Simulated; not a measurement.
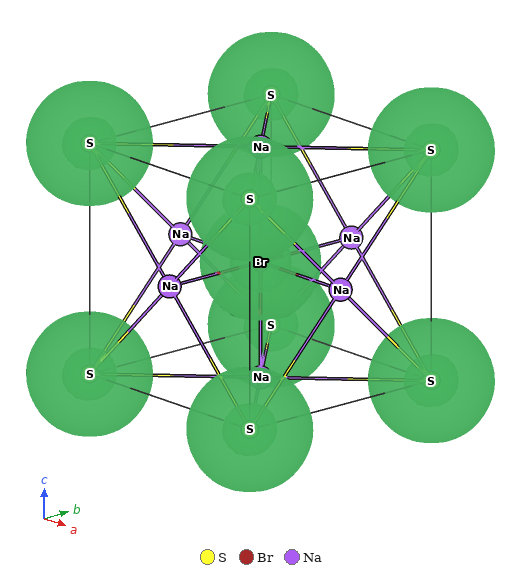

Na₃SBr. Isosurface of the electron localisation function at 0.75 (green), seen at an oblique angle. Only the valence region is drawn (cores and ρ < 0.01 e/Å³ removed). Sticks mark near contacts.

Space group Pm-3m; a generated structure, not necessarily the stable one; changed on purpose from its base cell (volume × 1.000 of the coarse rest volume).

Computed with DFT PBE, scalar-relativistic, plane waves, PAW.

```yaml
crystal:
  lattice:
    - [5.24150, 0.00000, 0.00000]
    - [0.00000, 5.24150, 0.00000]
    - [0.00000, 0.00000, 5.24150]
  atoms:
    - { symbol: S, position: [0.00000, 0.00000, 0.00000] }
    - { symbol: Br, position: [0.50000, 0.50000, 0.50000] }
    - { symbol: Na, position: [0.50000, 0.50000, 0.00000] }
    - { symbol: Na, position: [0.50000, 0.00000, 0.50000] }
    - { symbol: Na, position: [0.00000, 0.50000, 0.50000] }
```

Question: What do the ELF domains correspond to?

Answer: The ELF exceeds this value in one region wrapped around Br (its valence shell) and one region wrapped around S (its valence shell), counted in one cell of 5 atoms. Regions shared between cells count once.

Values along some short contacts:
Na–Br (2.62 Å): the ELF is about 0.50 at the midpoint (a largely ionic contact). Na–S (3.71 Å): the ELF is about 0.45 at the midpoint and 0 at its lowest between the atoms; no shared electron pair shows on this line.

Timing: the PBE single point behind this (5 atoms in its input) took 9.7 s of wall time on one thread (processor not recorded). Command: `dft run input.yaml --threads 1 --pin off --max-ram 1228MiB --backend cpu --events-out ev --progress --plain --runs-dir out`. The program was a development build.
